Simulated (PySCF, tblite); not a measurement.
# CH11GeNSi2: geometry, infrared bands and NMR shifts

Wanted: the infrared bands and NMR shifts of CH11GeNSi2 (`[NH2][GeH2][SiH2]C[SiH3]`), by calculation.

Programs: tblite 0.8.0 and PySCF 2.14.0, with density-fitted response routines of our own. Each step states its level of theory. These are calculated values for one molecule in the gas phase, unless marked as measured. Atoms are numbered from 0 throughout.

**1. The molecule as given**

16 atoms, charge 0, multiplicity 1; geometry from: force field or distance geometry start.

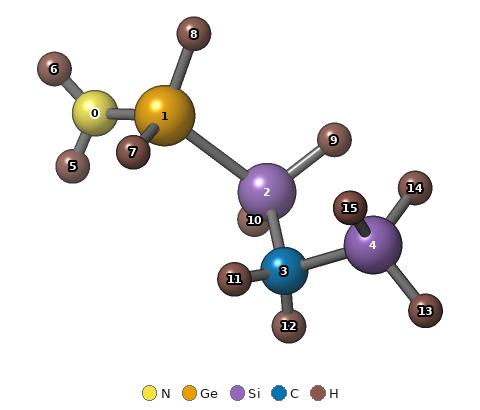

As it starts; nitrogen yellow, germanium amber, silicon purple, carbon blue, hydrogen brown, atoms numbered.

**2. Relaxing the molecule with GFN2-xTB**

Job settings and geometry (Å):

```
{"job": {"kind": "relax", "xc": "GFN2-xTB", "basis": "xTB"}, "charge": 0, "multiplicity": 1}
N     -3.200300    -0.597200    -0.210300
Ge    -1.835600     0.487600     0.369000
Si     0.097200    -0.352300    -0.634100
C      1.358900    -0.700600     0.669300
Si     2.627400     0.651500     0.563900
H     -3.108800    -1.582600     0.073200
H     -4.154300    -0.199500    -0.088000
H     -1.611500     0.480900     1.901600
H     -2.063800     1.950200    -0.063600
H      0.586600     0.759600    -1.472600
H     -0.190100    -1.504100    -1.489800
H      0.916100    -0.737000     1.702300
H      1.776400    -1.710300     0.505000
H      4.003300     0.152400     0.668600
H      2.491200     1.235800    -0.798900
H      2.299800     1.674500     1.560400
```

The run is started by

```sh
$ OMP_NUM_THREADS=1 python probes_run.py task.json out
```

One launch serves the whole session: the jobs run in the order shown.

Output:

```text
step      E/eV     max force
  0    -436.10394    1.973
  1    -436.23254    0.750
  2    -436.27592    0.522
  3    -436.32083    0.622
  4    -436.35425    0.611
  5    -436.38459    0.440
  6    -436.41196    0.472
  7    -436.44330    0.387
  8    -436.47346    0.490
  9    -436.49460    0.405
 10    -436.50694    0.238
 11    -436.51496    0.224
 12    -436.52282    0.223
 13    -436.53320    0.296
 14    -436.54470    0.304
 15    -436.55422    0.256
 16    -436.56088    0.252
 17    -436.56706    0.276
 18    -436.57393    0.286
 19    -436.58056    0.268
 20    -436.58598    0.221
 21    -436.58991    0.166
 22    -436.59270    0.132
 23    -436.59474    0.106
 24    -436.59609    0.090
 25    -436.59703    0.073
 26    -436.59797    0.092
 27    -436.59899    0.118
 28    -436.59995    0.104
 29    -436.60067    0.061
 30    -436.60118    0.055
 31    -436.60163    0.074
 32    -436.60214    0.090
 33    -436.60265    0.076
 34    -436.60311    0.064
 35    -436.60360    0.069
 36    -436.60428    0.085
 37    -436.60532    0.126
 38    -436.60672    0.135
 39    -436.60823    0.110
 40    -436.60967    0.106
 41    -436.61134    0.149
 42    -436.61406    0.210
 43    -436.61816    0.249
 44    -436.62193    0.204
 45    -436.62409    0.130
 46    -436.62451    0.176
 47    -436.62666    0.100
 48    -436.62790    0.084
 49    -436.63048    0.084
 50    -436.63243    0.097
 51    -436.63417    0.094
 52    -436.63539    0.061
 53    -436.63637    0.056
 54    -436.63711    0.059
 55    -436.63779    0.074
 56    -436.63861    0.074
 57    -436.63955    0.077
 58    -436.64047    0.068
 59    -436.64153    0.081
 60    -436.64281    0.087
 61    -436.64396    0.079
 62    -436.64519    0.068
 63    -436.64631    0.073
 64    -436.64744    0.074
 65    -436.64894    0.090
 66    -436.65089    0.097
 67    -436.65269    0.093
 68    -436.65401    0.085
 69    -436.65523    0.083
 70    -436.65699    0.099
 71    -436.65934    0.105
 72    -436.66169    0.136
 73    -436.66332    0.077
 74    -436.66426    0.078
 75    -436.66548    0.089
 76    -436.66734    0.123
 77    -436.66977    0.166
 78    -436.67142    0.098
 79    -436.67216    0.059
 80    -436.67253    0.035
 81    -436.67270    0.031
 82    -436.67286    0.032
 83    -436.67310    0.045
 84    -436.67352    0.052
 85    -436.67404    0.049
 86    -436.67435    0.033
 87    -436.67451    0.030
 88    -436.67465    0.032
 89    -436.67487    0.054
 90    -436.67520    0.062
 91    -436.67559    0.049
 92    -436.67590    0.026
 93    -436.67609    0.029
 94    -436.67621    0.026
 95    -436.67632    0.023
 96    -436.67644    0.023
 97    -436.67658    0.023
 98    -436.67671    0.028
 99    -436.67680    0.027
100    -436.67686    0.017
101    -436.67691    0.018
102    -436.67696    0.021
103    -436.67703    0.033
104    -436.67714    0.041
105    -436.67733    0.042
106    -436.67755    0.038
107    -436.67772    0.028
108    -436.67781    0.020
109    -436.67785    0.018
110    -436.67790    0.020
111    -436.67802    0.033
112    -436.67822    0.047
113    -436.67852    0.051
114    -436.67882    0.041
115    -436.67903    0.030
116    -436.67916    0.025
117    -436.67929    0.037
118    -436.67949    0.045
119    -436.67978    0.045
120    -436.68015    0.049
121    -436.68050    0.049
122    -436.68077    0.043
123    -436.68097    0.038
124    -436.68115    0.040
125    -436.68130    0.032
126    -436.68145    0.043
127    -436.68170    0.048
128    -436.68195    0.046
129    -436.68213    0.028
130    -436.68224    0.028
131    -436.68234    0.030
132    -436.68247    0.028
133    -436.68269    0.040
134    -436.68299    0.040
135    -436.68321    0.051
136    -436.68330    0.050
137    -436.68345    0.033
138    -436.68355    0.020
139    -436.68367    0.023
140    -436.68377    0.018
141    -436.68385    0.017
142    -436.68392    0.019
143    -436.68398    0.019
144    -436.68404    0.019
145    -436.68407    0.013
146    -436.68410    0.013
147    -436.68412    0.010
```

Step by step: (not every step is listed)

```tsv
step	energy from step 0 (eV)	largest force (eV/Å)
0	0.0000	1.9732
1	-0.1286	0.7498
2	-0.1720	0.5219
3	-0.2169	0.6218
4	-0.2503	0.6114
5	-0.2806	0.4401
6	-0.3080	0.4723
7	-0.3394	0.3869
8	-0.3695	0.4904
21	-0.4860	0.1664
34	-0.4992	0.0644
47	-0.5227	0.1004
60	-0.5389	0.0870
73	-0.5594	0.0775
86	-0.5704	0.0328
99	-0.5729	0.0274
112	-0.5743	0.0475
125	-0.5774	0.0323
138	-0.5796	0.0199
142	-0.5800	0.0193
143	-0.5800	0.0193
144	-0.5801	0.0186
145	-0.5801	0.0132
146	-0.5802	0.0127
147	-0.5802	0.0095
```

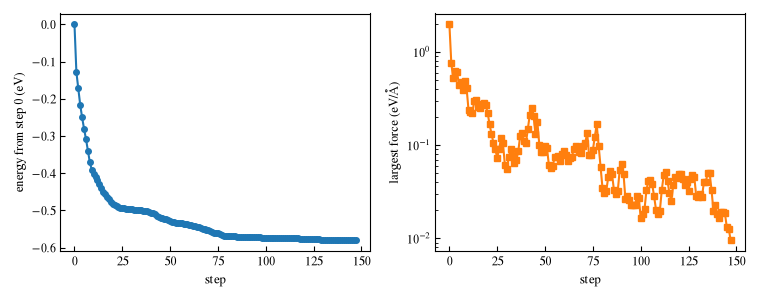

Energy and largest force along the relaxation.

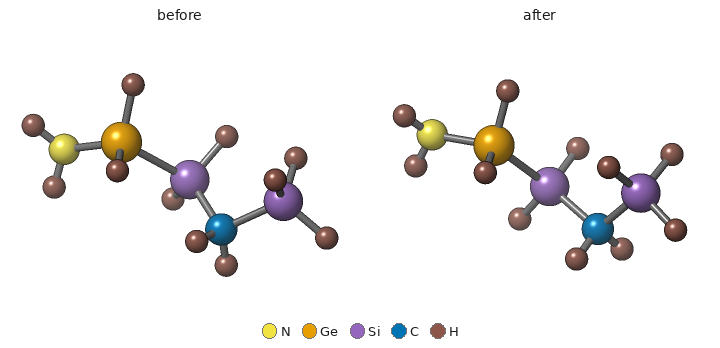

Before and after, at one scale.

Distances of close pairs at the start and the end, largest changes first:

```tsv
bond	before (Å)	after (Å)	change (Å)
Si2–C3	1.847	1.900	+0.053
C3–Si4	1.857	1.900	+0.043
C3–H11	1.124	1.091	-0.034
N0–H6	1.041	1.011	-0.030
Ge1–H8	1.542	1.514	-0.029
Si4–H14	1.489	1.465	-0.024
N0–H5	1.029	1.010	-0.019
C3–H12	1.105	1.090	-0.015
```

The next job starts from the end point, and lists it.

**3. Vibrational analysis with GFN2-xTB**

Job settings and geometry (Å):

```
{"job": {"kind": "ir", "xc": "GFN2-xTB", "basis": "xTB"}, "charge": 0, "multiplicity": 1}
N     -3.234716    -0.171249    -0.124264
Ge    -1.610858     0.459959     0.417487
Si     0.036583    -0.705428    -0.755590
C      1.627778    -0.822042     0.276171
Si     2.394417     0.850786     0.748806
H     -3.368537    -1.172003    -0.086853
H     -4.055627     0.266656     0.270140
H     -1.509240     0.438500     1.950833
H     -1.754144     1.940321     0.136680
H      0.330861    -0.051573    -2.036536
H     -0.431563    -2.066154    -1.072960
H      1.415110    -1.378530     1.190151
H      2.360286    -1.412295    -0.273499
H      3.600380     0.620035     1.551218
H      2.759686     1.580880    -0.467459
H      1.431985     1.631082     1.531749
```

Output:

```text
mode    cm-1     km/mol
  1      25.0      0.85
  2      54.5      0.04
  3      82.0      0.39
  4     121.8      0.27
  5     127.1      0.16
  6     197.7     10.29
  7     209.2     13.71
  8     338.6     50.17
  9     370.1      9.91
 10     426.5      9.67
 11     491.6     22.08
 12     506.5    248.69
 13     514.4     30.77
 14     559.1     17.29
 15     609.8    280.23
 16     617.9     43.35
 17     660.6     60.66
 18     663.3    180.90
 19     704.0     83.63
 20     735.4    296.37
 21     779.6    190.55
 22     783.7    238.85
 23     795.4    332.25
 24     797.7    519.02
 25     815.9     61.16
 26     823.7     46.88
 27     878.7    200.94
 28    1012.9      2.15
 29    1124.7     80.25
 30    1452.5      0.60
 31    1510.9     28.54
 32    1718.1    543.84
 33    1899.9    503.05
 34    2163.2    367.09
 35    2210.1    173.92
 36    2235.5    456.95
 37    2239.7    251.75
 38    2251.4    361.11
 39    2964.4     34.15
 40    2983.4     24.32
 41    3419.7      1.20
 42    3444.4      6.84
```

Which atoms move in the most intense modes:

```tsv
cm⁻¹	km/mol	atoms
735	296.4	C3 16 %, H15 15 %, H9 13 %, H10 12 %
795	332.2	H13 32 %, H14 18 %
798	519.0	H13 32 %, H15 26 %, H14 14 %, Si4 13 %
1718	543.8	H7 96 %
1900	503.1	H8 96 %
2163	367.1	H10 96 %
2236	456.9	H13 76 %, H15 19 %
2251	361.1	H14 93 %
```

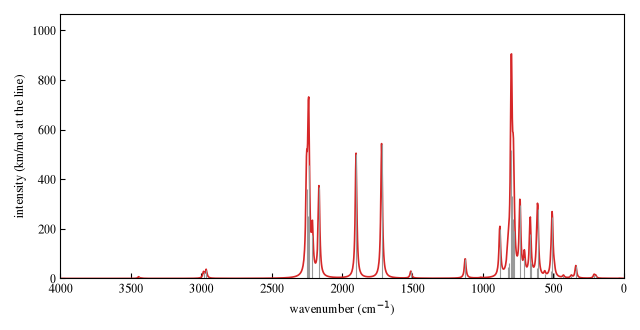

The infrared spectrum from these modes, unscaled. Lines are broadened to a width of 14 cm⁻¹ (Lorentzian).

**4. Shielding tensors: PBE0/pcSseg-1**

The job, as its differences from that of step 3:

```diff
@@ -1,2 +1,2 @@
-{"job": {"kind": "ir", "xc": "GFN2-xTB", "basis": "xTB"}, "charge": 0, "multiplicity": 1}
+{"job": {"kind": "nmr", "xc": "PBE0", "basis": "pcSseg-1"}, "charge": 0, "multiplicity": 1}
 N     -3.234716    -0.171249    -0.124264
```

Method: GIAO PBE0/pcSseg-1 NMR shielding, non-relativistic, gas phase.

Output:

```text
coarse grid: 57736 points
cycle   1  E = -2754.4995208276  dE = -6.179e-01  |g| = 9.623e-01  |ddm| = 3.579e+00
cycle   2  E = -2754.4265196737  dE =  7.300e-02  |g| = 1.077e+00  |ddm| = 1.126e+00
cycle   3  E = -2754.5866174757  dE = -1.601e-01  |g| = 1.456e-01  |ddm| = 7.883e-01
cycle   4  E = -2754.5909379687  dE = -4.320e-03  |g| = 5.084e-02  |ddm| = 1.382e-01
cycle   5  E = -2754.5913432515  dE = -4.053e-04  |g| = 8.428e-03  |ddm| = 4.022e-02
cycle   6  E = -2754.5913605921  dE = -1.734e-05  |g| = 2.356e-03  |ddm| = 1.180e-02
cycle   7  E = -2754.5913619085  dE = -1.316e-06  |g| = 6.474e-04  |ddm| = 2.470e-03
final grid: 118184 points
cycle   8  E = -2754.5914020871  dE = -2.624e-09  |g| = 7.780e-04  |ddm| = 1.982e-03
cycle   9  E = -2754.5914020087  dE =  7.841e-08  |g| = 1.020e-03  |ddm| = 1.388e-03
cycle  10  E = -2754.5914022076  dE = -1.988e-07  |g| = 5.962e-05  |ddm| = 7.708e-04
cycle  11  E = -2754.5914022084  dE = -8.581e-10  |g| = 1.876e-05  |ddm| = 8.141e-05
converged SCF energy = -2754.5914022084

GIAO shielding tensors (ppm)
atom      isotropic    diamagn.    paramagn.     s11        s22        s33       span
  0 N      276.453     315.950     -39.498    233.859    264.024    331.475     97.617
  1 Ge    1477.902    2759.072   -1281.171   1332.939   1435.944   1664.823    331.883
  2 Si     418.271     881.162    -462.891    387.988    398.772    468.052     80.065
  3 C      201.166     257.421     -56.255    190.491    200.684    212.324     21.833
  4 Si     422.278     879.485    -457.207    397.407    401.946    467.481     70.073
  5 H       32.487      31.541       0.945     23.329     29.650     44.482     21.153
  6 H       32.238      29.355       2.883     22.840     27.796     46.077     23.237
  7 H       26.493      30.879      -4.386     18.928     23.161     37.391     18.463
  8 H       26.961      30.580      -3.619     20.157     23.170     37.556     17.399
  9 H       27.522      29.801      -2.279     23.946     25.787     32.835      8.889
 10 H       27.448      29.831      -2.382     23.132     26.212     33.000      9.868
 11 H       31.888      32.180      -0.292     26.796     29.422     39.447     12.651
 12 H       31.674      30.106       1.568     25.723     28.575     40.725     15.002
 13 H       27.602      28.272      -0.669     23.831     25.075     33.901     10.070
 14 H       27.870      28.994      -1.124     24.513     26.018     33.080      8.566
 15 H       28.028      29.718      -1.689     23.610     28.589     31.887      8.277
```

Wall time 51 s (1 thread of Intel Xeon at 2.70GHz, shared host); peak memory 0.86 GiB.

The references, computed at this level on geometries of the same kind, shield at (ppm): 1H TMS 31.72, 13C TMS 186.9, 29Si TMS 349.2, 15N NH3 267.7, 73Ge GeMe4 1331. Their shielding less the atom's gives the shift. The references are single molecules in the gas phase, so shifts against H2O, NH3, PH3, H3PO4 or CFCl3 are not on the usual liquid scales and can be off by tens of ppm. Atoms listed in one row are averaged.

```tsv
atoms	environment	σ (ppm)	δ (ppm)
C3	sp3 CH2 bonded to 2 Si	201.2	-14.2
H7, H8	hydrogen on a germanium bonded to N, Si	26.73	4.99
H9, H10	hydrogen on a silicon bonded to C, Ge	27.49	4.23
H13, H14, H15	hydrogen on a silicon bonded to C	27.83	3.88
H11, H12	hydrogen on an sp3 CH2 bonded to 2 Si	31.78	-0.06
H5, H6	hydrogen on a nitrogen bonded to Ge	32.36	-0.65
N0	nitrogen bonded to Ge, 2 H	276.5	-8.7
Ge1	germanium bonded to N, Si, 2 H	1478	-147
Si2	silicon bonded to C, Ge, 2 H	418.3	-69.1
Si4	silicon bonded to C, 3 H	422.3	-73.1
```

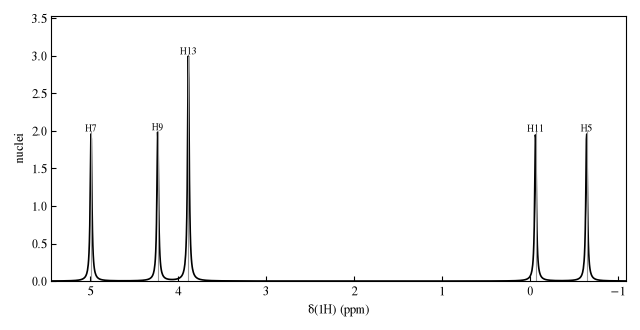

1H lines at the computed shifts, without couplings. Lines are broadened to a width of 0.02 ppm (Lorentzian).

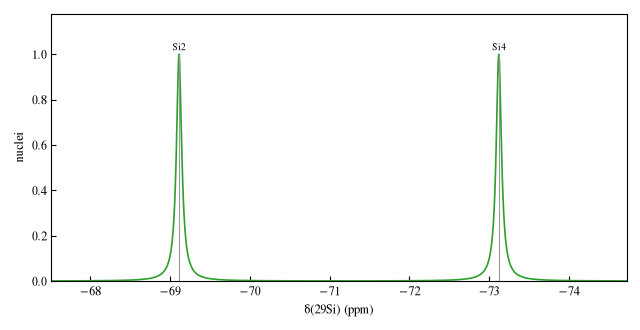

29Si lines at the computed shifts, without couplings. Lines are broadened to a width of 0.08 ppm (Lorentzian).

The run also stored atomic charges by several schemes (e):

```tsv
atoms	Mulliken	IAO	Hirshfeld	ESP fit
N0	-0.67	-0.80	-0.33	-1.00
Ge1	0.18	0.48	0.27	0.46
Si2	0.50	0.48	0.25	0.29
C3	-0.85	-0.81	-0.24	-0.54
Si4	0.49	0.60	0.31	0.43
```

Hirshfeld charges:

N0 -0.33; Ge1 0.27; Si2 0.25; C3 -0.24; Si4 0.31; H5 0.10; H6 0.11; H7 -0.09; H8 -0.08; H9 -0.07; H10 -0.08; H11 0.04; H12 0.04; H13 -0.08; H14 -0.08; H15 -0.08

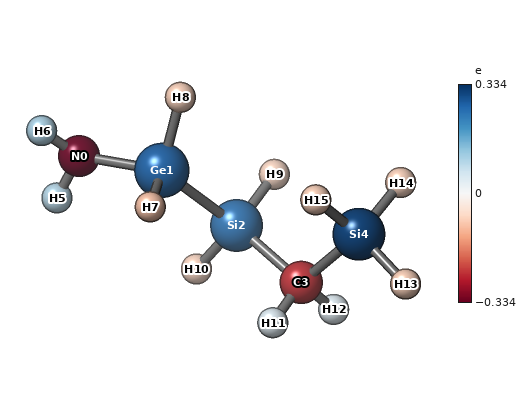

Hirshfeld charges, as colours on the atoms.

Mayer bond orders: N0–Ge1 0.94, Ge1–Si2 0.91, Si2–C3 0.92, C3–Si4 0.92.

Orbitals, density, ELF and potential are computed afterwards from the orbital file.

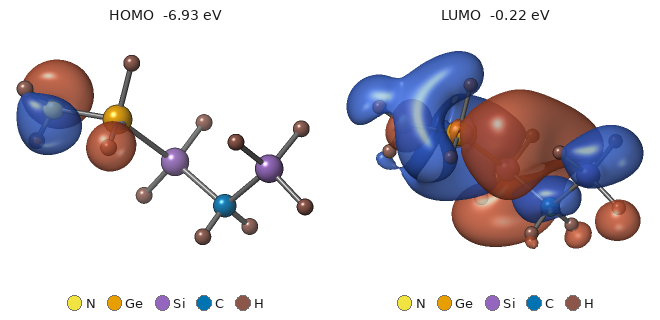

PBE0/pcSseg-1 orbitals near the gap, drawn at the value that encloses 70 % of each; the two colours are the two signs.

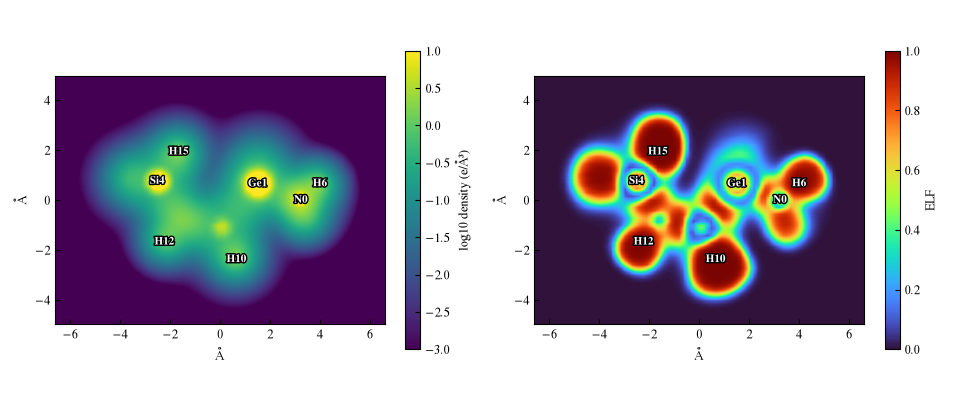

Density (left) and ELF (right) in a plane through or near 7 of the atoms.

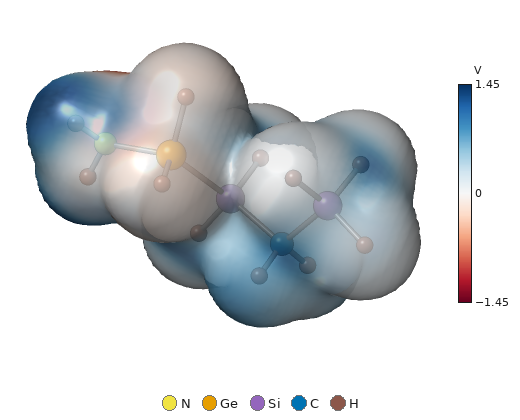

Electrostatic potential on the surface of density 0.002 e/bohr³; red is low, blue high. It runs from -1.45 V near N0 to 1.28 V near H5.

**5. What came out**

```
                                                              quantity                               value
                             strongest single infrared mode (GFN2-xTB)               1718 cm⁻¹, 544 km/mol
                                          zero-point energy (GFN2-xTB)                       66.2 kcal/mol
                                13C shifts against TMS (PBE0/pcSseg-1)                           -14.2 ppm
1H shifts against TMS (PBE0/pcSseg-1, means over atoms taken as alike)  4.99, 4.23, 3.88, -0.06, -0.65 ppm
                                15N shifts against NH3 (PBE0/pcSseg-1)                            -8.7 ppm
                             73Ge shifts against GeMe4 (PBE0/pcSseg-1)                            -147 ppm
                               29Si shifts against TMS (PBE0/pcSseg-1)                    -69.1, -73.1 ppm
                                 surface potential, least and greatest                  -1.45 V and 1.28 V
```

The optimisation took 147 steps and gained 0.580 eV; among the close pairs (by a distance rule), Si2–C3 changed most, from 1.847 to 1.900 Å. No mode is imaginary among the 42: a minimum at this level. The strongest single mode, at 1718 cm⁻¹, moves mainly H7. GFN2-xTB is a fitted tight-binding method: band positions and strengths are rough. Its intensities can rank the bands wrongly. At PBE0/pcSseg-1: The largest span, 332 ppm, is at Ge1, where the paramagnetic term is -1281 ppm. Spin-orbit coupling is left out, which matters for shieldings and couplings at and beside the heavy atoms.
